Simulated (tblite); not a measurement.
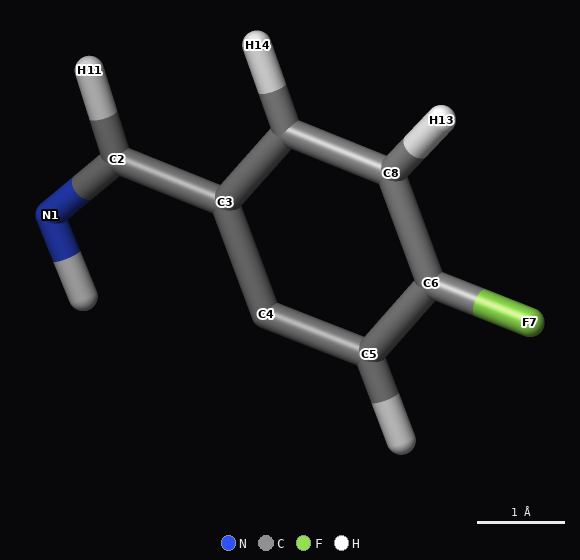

This is the input geometry for a relaxation of C$_{7}$H$_{5}$FN (multiplicity 2). Style: stick. Shown at a tilt.

Theory: GFN2-xTB geometry optimisation, gas phase in tblite 0.8.0.

```xyz
14

N     3.0929    0.6419   -0.2585
C     2.1990   -0.2843   -0.1071
C     0.7569   -0.0851   -0.0328
C     0.2081    1.2086   -0.1624
C    -1.1715    1.3831   -0.0870
C    -2.0034    0.2815    0.0798
F    -3.3240    0.4598    0.1361
C    -1.4657   -0.9965    0.2053
C    -0.0845   -1.1913    0.1429
H     2.6496    1.5699   -0.3358
H     2.5658   -1.3275    0.0004
H    -1.6016    2.3744   -0.1833
H    -2.1470   -1.8435    0.3485
H     0.3247   -2.1914    0.2318
```

Where does the relaxation end?

Answer. H10 moves most after the best rigid fit: 0.10 Å. By element the largest moves are H 0.10 Å, C 0.08 Å, N 0.04 Å, F 0.02 Å. Among the contacts that change: N1–C2 1.296 → 1.257 Å, C3–C4 1.411 → 1.373 Å, C4–C5 1.393 → 1.359 Å, C2–H11 1.111 → 1.087 Å. Among the angles between lasting bonds that change: C3–C4–C5 119.7° → 126.0°, C4–C3–C9 120.1° → 116.0°, C2–N1–H10 110.8° → 114.7°. After 27 geometry steps the energy has fallen by 19.3 kJ/mol.

Final geometry:

```xyz
14

N     3.1001    0.6051   -0.2549
C     2.2097   -0.2688   -0.1021
C     0.7575   -0.0730   -0.0383
C     0.1504    1.1536   -0.1463
C    -1.1865    1.3915   -0.0943
C    -2.0017    0.2754    0.0853
F    -3.3342    0.4449    0.1455
C    -1.4684   -0.9982    0.2022
C    -0.1011   -1.1704    0.1418
H     2.7509    1.5592   -0.3433
H     2.5492   -1.2969   -0.0050
H    -1.6235    2.3735   -0.1844
H    -2.1317   -1.8384    0.3395
H     0.3285   -2.1580    0.2323
```

After the run, drawn alike:

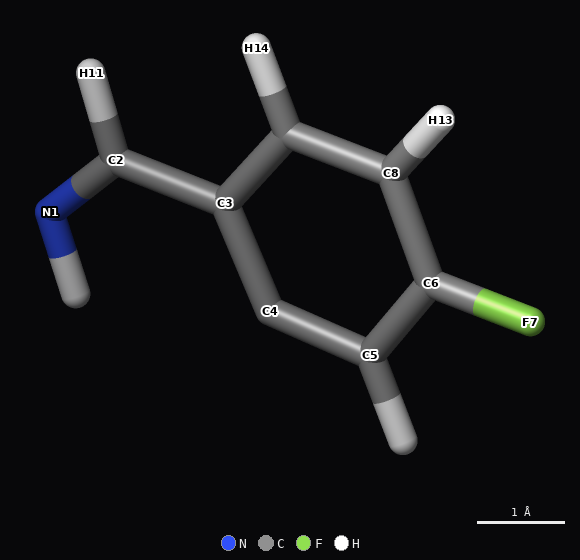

The GFN2-xTB geometry optimisation behind this (14 atoms in its input) took 0.12 s of wall time on one thread of Arm Neoverse V2, with a peak memory of 0.18 GiB. The host was shared with other jobs, which can slow a run.
